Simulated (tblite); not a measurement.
**Frequency calculation of CH5OSi**

The run: frequency calculation of CH5OSi, multiplicity 2, SMILES C[SiH2][O]. Method and program: GFN1-xTB, U-SCC (tblite 0.8.0).

The geometry was optimised with GFN1-xTB.

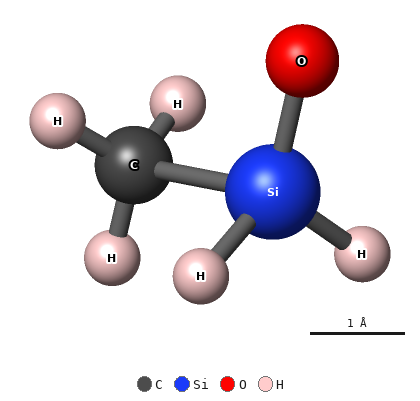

Figure 1. The input geometry (ball-and-stick view, seen at a tilt).

Input (job.py)
```python
"""GFN1-xTB harmonic vibrations"""
import json
import numpy as np
from tblite.interface import Calculator
from tblite.interface import symbols_to_numbers
from ase.data import atomic_masses

symbols = list(map(str, np.loadtxt("geom.xyz", skiprows=2, usecols=0, dtype=str, ndmin=1)))
numbers = np.array(symbols_to_numbers(symbols))
positions = np.loadtxt("geom.xyz", skiprows=2, usecols=(1, 2, 3), ndmin=2) / 0.5291772

calculator = Calculator("GFN1-xTB", numbers, positions, charge=0, uhf=1)
calculator.set("verbosity", 0)
calculator.set("accuracy", 0.01)
calculator.add("spin-polarization", 1.0)
result = calculator.singlepoint()
h = 0.005  # bohr
n = positions.size
H, D = np.zeros((n, n)), np.zeros((n, 3))
for a in range(n):
    g, d = [], []
    for sign in (1, -1):
        x = positions.ravel().copy()
        x[a] += sign * h
        calculator.update(x.reshape(-1, 3))
        y = calculator.singlepoint()
        g.append(y.get('gradient').ravel())
        d.append(y.get('dipole'))
    H[a], D[a] = (g[0] - g[1]) / (2 * h), (d[0] - d[1]) / (2 * h)
mass = np.repeat(atomic_masses[numbers], 3)
H = (H + H.T) / 2 / np.sqrt(np.outer(mass, mass))
# project out translations and rotations
com = positions - atomic_masses[numbers] @ positions / atomic_masses[numbers].sum()
T = [np.tile(v, len(numbers)) for v in np.eye(3)] + [np.cross(com, v).ravel() for v in np.eye(3)]
U, sv, _ = np.linalg.svd((np.array(T) * np.sqrt(mass)).T)
Q = U[:, (sv > 1e-3 * sv.max()).sum():]
w, V = np.linalg.eigh(Q.T @ H @ Q)
freq = np.sign(w) * np.sqrt(np.abs(w)) * 5140.487
inten = (((Q @ V).T / np.sqrt(mass)) @ D) ** 2
inten = inten.sum(axis=1) * 974.88
print(f"E = {result.get('energy'):.8f} Eh, max gradient {np.abs(result.get('gradient')).max():.2e} Eh/bohr")
print("mode   frequency/cm^-1   IR/(km/mol)")
for i, (v, s) in enumerate(zip(freq, inten), 1):
    print(f"{i:4d} {v:14.2f} {s:14.3f}")
zpe = freq[freq > 0].sum() / 2 / 219474.63
print(f"imaginary modes: {(freq < -10).sum()}, zero-point energy {zpe:.6f} Eh = {zpe * 2625.4996:.4f} kJ/mol")
out = {k: np.asarray(result.get(k)).tolist() for k in ("energy", "gradient", "charges", "dipole", "orbital-energies", "orbital-occupations")}
out.update(symbols=symbols, positions=(positions * 0.529177210903).tolist(), frequencies=freq.tolist(), intensities=inten.tolist(), zpe=zpe)
json.dump(out, open("results.json", "w"))
```

File geom.xyz
```
8

C     -0.571250     0.749412    -0.426829
Si     0.592933    -0.763255     0.430606
O      1.963903    -0.605252    -0.203585
H     -0.535679     0.536896    -1.488400
H     -1.553636     0.643360     0.014511
H     -0.057037     1.662470    -0.152455
H      0.406362    -0.354600     1.806409
H     -0.245596    -1.869020     0.019733
```

Launch command:
```bash
python job.py
```

Output
```
E = -11.37361704 Eh, max gradient 2.36e-05 Eh/bohr
mode   frequency/cm^-1   IR/(km/mol)
   1        -130.94         50.243
   2         146.43          3.993
   3         149.64         31.549
   4         375.60         18.125
   5         557.21          2.712
   6         564.88          0.894
   7         647.15        118.964
   8         700.49        203.115
   9         876.52        171.517
  10        1032.98         16.149
  11        1240.46        161.432
  12        1346.93         11.304
  13        1354.19         18.250
  14        2201.71        184.960
  15        2216.66         27.226
  16        3047.75          0.692
  17        3130.42          1.116
  18        3140.58          3.773
imaginary modes: 1, zero-point energy 0.051782 Eh = 135.9532 kJ/mol
```

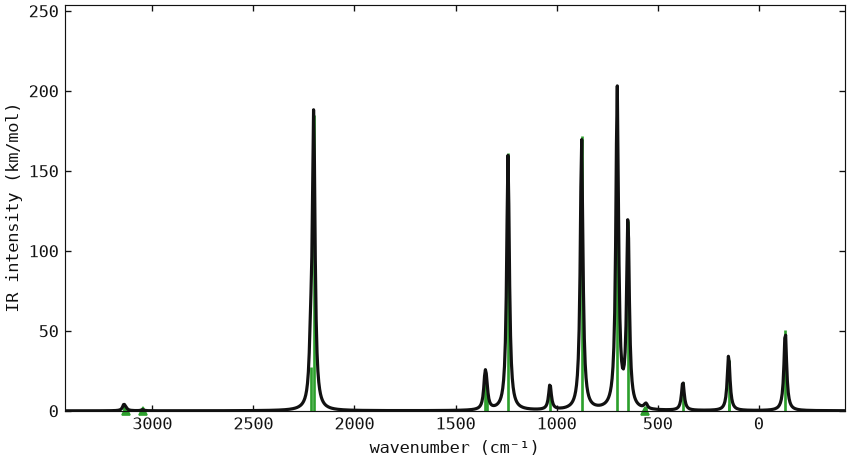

Figure 2. Harmonic infrared spectrum, unscaled: sticks (degenerate modes added up, dark ones marked on the axis) with a Lorentzian envelope of 16 cm⁻¹ full width, scaled to the tallest stick; imaginary modes are drawn at negative wavenumbers. 18 modes from 131i to 3141 cm⁻¹, 1 imaginary beyond 8i (131i cm⁻¹): a first-order saddle point, if the geometry is stationary. The strongest line is at 700 cm⁻¹ (203 km/mol).

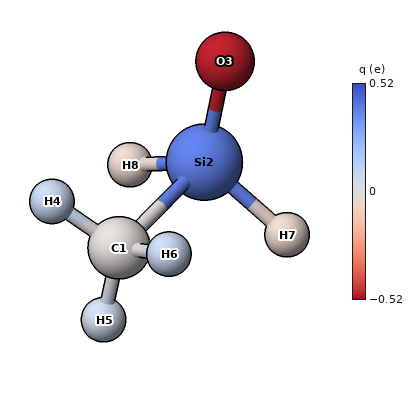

Figure 3. Mulliken charges, as the colour of each atom (ball-and-stick view, seen at a tilt; atoms are numbered from 1 in the order of the input). By element: C −0.01, Si +0.39, O −0.49 and H −0.05 to +0.07 e.

Key numbers

| quantity | value |
| --- | --- |
| outcome | converged |
| total energy | −11.373617 hartree |
| basis functions | 27 |
| largest force | 0.001 eV/Å |
| zero-point energy | 0.051782 hartree |
| dipole moment | 6.17 D |
| wavenumbers, lowest and highest | 131i and 3141 cm⁻¹ |
| hardware | 1 thread of Arm Neoverse V1, 24 GiB of memory available, shared host |
| peak memory | 0.069 GiB |

Cost: the tblite run behind this (8 atoms in its input) needed 0.4 s (wall time) on one thread of Arm Neoverse V1. The machine was shared, so the time is rough.
